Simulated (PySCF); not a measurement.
**NMR shielding calculation of SiNH5O2**

SiNH5O2, SMILES N[SiH](O)O, computed with GIAO PBE0/pcSseg-1 NMR shielding, non-relativistic, gas phase (PySCF 2.14.0).

The run did not end well. The geometry comes from this level: GFN2-xTB.

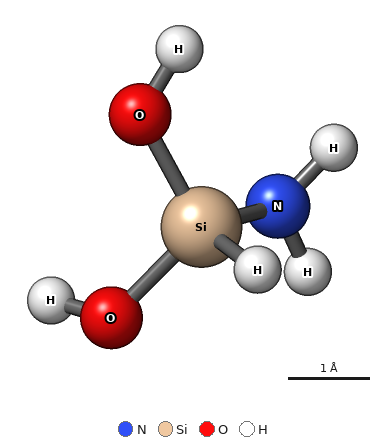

The structure as given in the input (ball-and-stick view, seen at a tilt). Bond lengths as drawn: H–N 1.01 Å, H–O 0.95 Å, H–Si 1.46 Å, N–Si 1.73 Å and O–Si 1.62 to 1.63 Å.

Input file:
```
{"job": {"kind": "nmr", "xc": "PBE0", "basis": "pcSseg-1", "pop": true, "scf": {"diis": false, "max_cycle": 55}}, "charge": 0, "multiplicity": 1}
N      1.287175     0.086207    -0.313320
Si    -0.294428    -0.137821     0.352319
O     -1.205291     1.139343    -0.089238
O     -0.959764    -1.473829    -0.267997
H      1.805706     0.916412    -0.078860
H      1.907374    -0.706319    -0.298070
H     -0.371407    -0.375261     1.786843
H     -0.892741     2.025832     0.054832
H     -1.263064    -1.468571    -1.171688
```

The first line tells a small driver script what to run in PySCF; the rest is the geometry in Å.

Launched with:
```bash
OMP_NUM_THREADS=1 python <driver script> task.json out
```

Output:
```
final grid: 72200 points
cycle   1  E = -497.2612615803  dE =  5.088e-01  |g| = 1.009e+00  |ddm| = 2.649e+00
cycle   2  E = -497.0839630505  dE =  1.773e-01  |g| = 1.412e+00  |ddm| = 1.565e+00
cycle   3  E = -496.8147644510  dE =  2.692e-01  |g| = 2.001e+00  |ddm| = 1.914e+00
cycle   4  E = -495.9428297284  dE =  8.719e-01  |g| = 2.751e+00  |ddm| = 3.353e+00
cycle   5  E = -495.1639415140  dE =  7.789e-01  |g| = 3.875e+00  |ddm| = 3.912e+00
cycle   6  E = -487.8477565063  dE =  7.316e+00  |g| = 5.252e+00  |ddm| = 1.473e+01
cycle   7  E = -470.9327242493  dE =  1.692e+01  |g| = 9.548e+00  |ddm| = 1.512e+01
cycle   8  E = -403.5743230097  dE =  6.736e+01  |g| = 1.421e+01  |ddm| = 1.419e+01
cycle   9  E = -446.3405679186  dE = -4.277e+01  |g| = 1.325e+01  |ddm| = 1.744e+01
cycle  10  E = -383.1371475020  dE =  6.320e+01  |g| = 1.710e+01  |ddm| = 1.793e+01
cycle  11  E = -447.0528312526  dE = -6.392e+01  |g| = 1.327e+01  |ddm| = 1.777e+01
cycle  12  E = -382.5559933886  dE =  6.450e+01  |g| = 1.713e+01  |ddm| = 1.776e+01
cycle  13  E = -447.1004786887  dE = -6.454e+01  |g| = 1.327e+01  |ddm| = 1.775e+01
cycle  14  E = -382.5209703476  dE =  6.458e+01  |g| = 1.713e+01  |ddm| = 1.775e+01
cycle  15  E = -447.1057291222  dE = -6.458e+01  |g| = 1.326e+01  |ddm| = 1.775e+01
cycle  16  E = -382.5159745627  dE =  6.459e+01  |g| = 1.713e+01  |ddm| = 1.775e+01
cycle  17  E = -447.1066931983  dE = -6.459e+01  |g| = 1.326e+01  |ddm| = 1.775e+01
cycle  18  E = -382.5150118587  dE =  6.459e+01  |g| = 1.713e+01  |ddm| = 1.775e+01
cycle  19  E = -447.1068912446  dE = -6.459e+01  |g| = 1.326e+01  |ddm| = 1.775e+01
cycle  20  E = -382.5148139338  dE =  6.459e+01  |g| = 1.713e+01  |ddm| = 1.775e+01
cycle  21  E = -447.1069326122  dE = -6.459e+01  |g| = 1.326e+01  |ddm| = 1.775e+01
cycle  22  E = -382.5147726702  dE =  6.459e+01  |g| = 1.713e+01  |ddm| = 1.775e+01
cycle  23  E = -447.1069412742  dE = -6.459e+01  |g| = 1.326e+01  |ddm| = 1.775e+01
cycle  24  E = -382.5147640379  dE =  6.459e+01  |g| = 1.713e+01  |ddm| = 1.775e+01
cycle  25  E = -447.1069430887  dE = -6.459e+01  |g| = 1.326e+01  |ddm| = 1.775e+01
cycle  26  E = -382.5147622302  dE =  6.459e+01  |g| = 1.713e+01  |ddm| = 1.775e+01
cycle  27  E = -447.1069434688  dE = -6.459e+01  |g| = 1.326e+01  |ddm| = 1.775e+01
cycle  28  E = -382.5147618516  dE =  6.459e+01  |g| = 1.713e+01  |ddm| = 1.775e+01
cycle  29  E = -447.1069435484  dE = -6.459e+01  |g| = 1.326e+01  |ddm| = 1.775e+01
cycle  30  E = -382.5147617723  dE =  6.459e+01  |g| = 1.713e+01  |ddm| = 1.775e+01
cycle  31  E = -447.1069435651  dE = -6.459e+01  |g| = 1.326e+01  |ddm| = 1.775e+01
cycle  32  E = -382.5147617557  dE =  6.459e+01  |g| = 1.713e+01  |ddm| = 1.775e+01
cycle  33  E = -447.1069435686  dE = -6.459e+01  |g| = 1.326e+01  |ddm| = 1.775e+01
cycle  34  E = -382.5147617522  dE =  6.459e+01  |g| = 1.713e+01  |ddm| = 1.775e+01
cycle  35  E = -447.1069435693  dE = -6.459e+01  |g| = 1.326e+01  |ddm| = 1.775e+01
cycle  36  E = -382.5147617515  dE =  6.459e+01  |g| = 1.713e+01  |ddm| = 1.775e+01
cycle  37  E = -447.1069435695  dE = -6.459e+01  |g| = 1.326e+01  |ddm| = 1.775e+01
cycle  38  E = -382.5147617513  dE =  6.459e+01  |g| = 1.713e+01  |ddm| = 1.775e+01
cycle  39  E = -447.1069435695  dE = -6.459e+01  |g| = 1.326e+01  |ddm| = 1.775e+01
cycle  40  E = -382.5147617513  dE =  6.459e+01  |g| = 1.713e+01  |ddm| = 1.775e+01
cycle  41  E = -447.1069435695  dE = -6.459e+01  |g| = 1.326e+01  |ddm| = 1.775e+01
cycle  42  E = -382.5147617513  dE =  6.459e+01  |g| = 1.713e+01  |ddm| = 1.775e+01
cycle  43  E = -447.1069435695  dE = -6.459e+01  |g| = 1.326e+01  |ddm| = 1.775e+01
cycle  44  E = -382.5147617513  dE =  6.459e+01  |g| = 1.713e+01  |ddm| = 1.775e+01
cycle  45  E = -447.1069435695  dE = -6.459e+01  |g| = 1.326e+01  |ddm| = 1.775e+01
cycle  46  E = -382.5147617513  dE =  6.459e+01  |g| = 1.713e+01  |ddm| = 1.775e+01
cycle  47  E = -447.1069435695  dE = -6.459e+01  |g| = 1.326e+01  |ddm| = 1.775e+01
cycle  48  E = -382.5147617513  dE =  6.459e+01  |g| = 1.713e+01  |ddm| = 1.775e+01
cycle  49  E = -447.1069435695  dE = -6.459e+01  |g| = 1.326e+01  |ddm| = 1.775e+01
cycle  50  E = -382.5147617513  dE =  6.459e+01  |g| = 1.713e+01  |ddm| = 1.775e+01
cycle  51  E = -447.1069435695  dE = -6.459e+01  |g| = 1.326e+01  |ddm| = 1.775e+01
cycle  52  E = -382.5147617513  dE =  6.459e+01  |g| = 1.713e+01  |ddm| = 1.775e+01
cycle  53  E = -447.1069435695  dE = -6.459e+01  |g| = 1.326e+01  |ddm| = 1.775e+01
cycle  54  E = -382.5147617513  dE =  6.459e+01  |g| = 1.713e+01  |ddm| = 1.775e+01
cycle  55  E = -447.1069435695  dE = -6.459e+01  |g| = 1.326e+01  |ddm| = 1.775e+01
SCF not converged, last energy = -447.1069435695
```

What the run reported:

- outcome: not converged
- total energy: −447.106944 hartree
- HOMO: −56.75 eV
- LUMO: −53.63 eV
- dipole moment: 116.56 D
- hardware: 1 CPU thread, shared host
- wall time: 9.8 s
- peak memory: 0.57 GiB

Some settings of this run were drawn to be unusual or wrong. The run did not converge. At least one of its steps failed, so the values that rest on that step are not results.
